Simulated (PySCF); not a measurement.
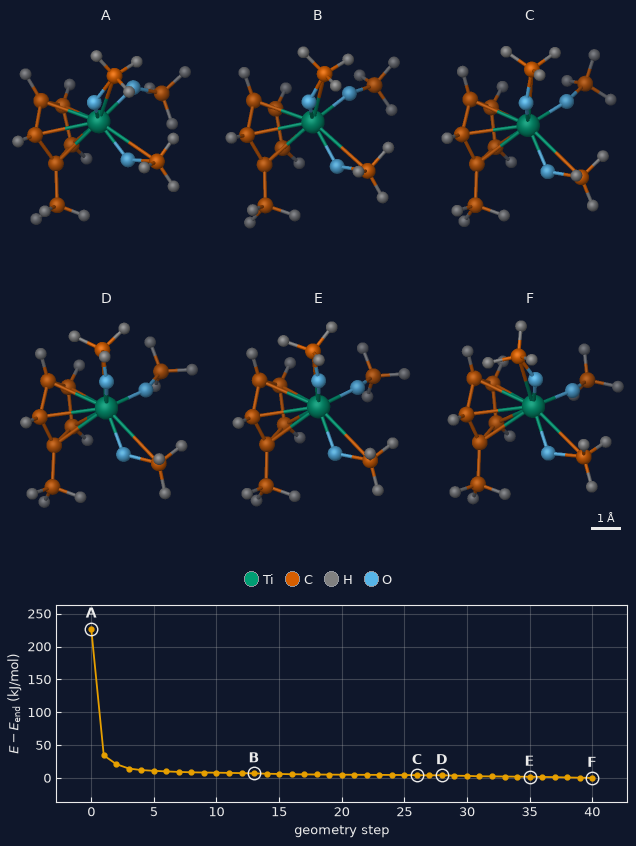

Frames of a relaxation of C9H16O3Ti, marked on the history of the run. A ball-and-stick model, seen from a free direction.

The start comes from GFN2-xTB. Its atoms were then displaced at random by about 0.03 Å.

Theory: PBE0-D3(BJ)/def2-SVP geometry optimisation, gas phase (PySCF 2.14.0, density-fitted response routines). 

**Describe the path.**

The relaxation stopped without meeting its thresholds, so the last structure isn't shown to be converged. Over 40 geometry steps the energy falls by 227.2 kJ/mol. The atom that moves furthest after the best rigid fit is an H atom (1.62 Å). Largest moves by element: H 1.62 Å, O 0.92 Å, C 0.73 Å, Ti 0.38 Å. Among the contacts that change: C–Ti 2.853 → 3.062 Å, C–Ti 2.297 → 2.425 Å, O–Ti 1.668 → 1.787 Å, C–H 0.981 → 1.090 Å. Bond angles that change, for instance: Ti–O–C 130.8° → 150.1°, Ti–O–C 135.7° → 150.0°, Ti–C–H 130.1° → 118.9°. Among other motions, torsion angles change about C–O by about 125°, O–Ti by about 80°, C–C by about 35°. From step 0 to 13: an H atom moves most (0.74 Å), energy −220.2 kJ/mol. From step 13 to 26: an H atom moves most (0.49 Å), energy −2.72 kJ/mol. From step 26 to 28: H atoms move most (0.93 Å), energy −0.09 kJ/mol. From step 28 to 35: an H atom moves most (0.39 Å), energy −2.38 kJ/mol. From step 35 to 40: an H atom moves most (0.83 Å), energy −1.74 kJ/mol.

```tsv
step	E − E(0), kJ/mol
0	0.00
1	-192.79
2	-206.19
3	-212.85
4	-215.23
5	-216.33
6	-217.25
7	-218.02
8	-218.61
9	-218.95
10	-219.19
12	-219.86
13	-220.25
15	-221.13
16	-221.50
18	-221.94
19	-222.11
21	-222.36
23	-222.53
24	-222.62
26	-222.97
27	-223.24
29	-223.74
31	-224.68
32	-224.80
34	-225.26
35	-225.44
37	-225.92
38	-226.43
40	-227.18
```

Time and hardware: the PBE0-D3(BJ)/def2-SVP geometry optimisation behind this (29 atoms in its input) lasted 19 min of wall time on 2 threads of Intel Xeon 6975P-C, with a peak memory of 2.4 GiB. The host was shared with other jobs.
